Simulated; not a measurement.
# Amorphous Ga₂O₃: distribution of bond angles

Amorphous Ga₂O₃ at 5.02 g/cm³. The cell comes from a melt at 4500 K, run with the pair potential of Pedone and co-workers (2006) and cooled to 300 K at 20 K/ps; then Ga took the place of Fe. After that the atoms were relaxed with PBEsol in the fixed cell. At this density PBEsol finds a pressure of −5.1 GPa: the cell would rather shrink.

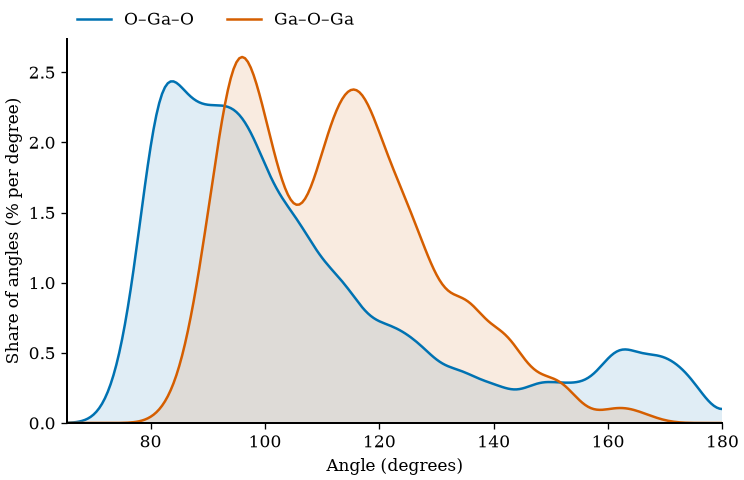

The O–Ga–O angles average 106.8° with a standard deviation of 25.9°; 59 % of the Ga atoms have five neighbours, 33 % four and 9 % six, counted to 2.4 Å. The Ga–O–Ga angles average 112.9° with a standard deviation of 16.8°. The curves are smoothed by 3°.

Unless a measurement is named, the values are calculated.

The run (relaxation of atoms, PBEsol, Ga2O3, 175 atoms, k-mesh 1×1×1, cutoff 420 eV) took 9.1 min on 4 threads of AMD EPYC 9R45 (Zen 5), shared host.
